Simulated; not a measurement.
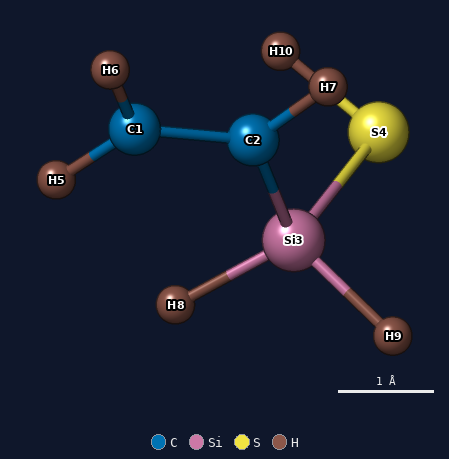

*The structure (ball-and-stick view, seen at a tilt; atoms are numbered from 1 in the order of the input).*

Bond lengths as drawn: C–C 1.33 Å, C–H 1.09 Å, C–Si 1.85 Å, H–S 1.34 Å, H–Si 1.48 to 1.49 Å and S–Si 2.14 Å.

Run report: C$_{2}$H$_{6}$SSi (charge +1), single-point calculation

System: C$_{2}$H$_{6}$SSi, charge +1, multiplicity 3.
Method: UKS revPBE0-d4/def2-TZVPP.

The geometry comes from this level: PBE0-D4/def2-TZVP.

### Input file
```yaml
crystal:
  periodic: [false, false, false]
  atoms:
    - {symbol: C, position_ang: [-1.427423, 0.940361, -0.349553]}
    - {symbol: C, position_ang: [-0.376880, 0.692252, 0.428664]}
    - {symbol: Si, position_ang: [0.493127, -0.944778, 0.413154]}
    - {symbol: S, position_ang: [2.554395, -0.752510, -0.131290]}
    - {symbol: H, position_ang: [-1.827647, 0.187293, -1.023359]}
    - {symbol: H, position_ang: [-1.935812, 1.900640, -0.349851]}
    - {symbol: H, position_ang: [-0.009617, 1.481918, 1.081576]}
    - {symbol: H, position_ang: [-0.240793, -1.838751, -0.521168]}
    - {symbol: H, position_ang: [0.556816, -1.558989, 1.763662]}
    - {symbol: H, position_ang: [2.296738, -0.158537, -1.308936]}
basis:
  gaussian: {orbitals: def2-TZVPP, final_grid: {core_spheres: 8, valence_spheres: 7, degree: 23}}
total_charge: 1
magnetization: {spin_polarized: true, initial_magnetization: 2}
hamiltonian: {xc: {name: revPBE0}, dispersion: d4}
```

Run on 2 threads of Arm Neoverse V1, 23 GiB of memory available, shared host.

Command:
```bash
dft run in.yaml --threads 2 --pin off --events-out ev --progress --plain --max-ram 4352MiB
```

### Log
```
Error: a molecule whose nuclei and cores have a total charge of 48 cannot have a net charge of 1 together with 2 unpaired electrons
```

### Outcome

- outcome: refused by the program

A setting was made wrong on purpose: the charge and multiplicity don't fit the number of electrons. The program refused the input: “a molecule whose nuclei and cores have a total charge of 48 cannot have a net charge of 1 together with 2 unpaired electrons”

Time and hardware: the run behind this (10 atoms in its input) lasted 0.05 s of wall time on 2 threads of Arm Neoverse V1. The machine was shared, so the time is rough. The program was a development build.
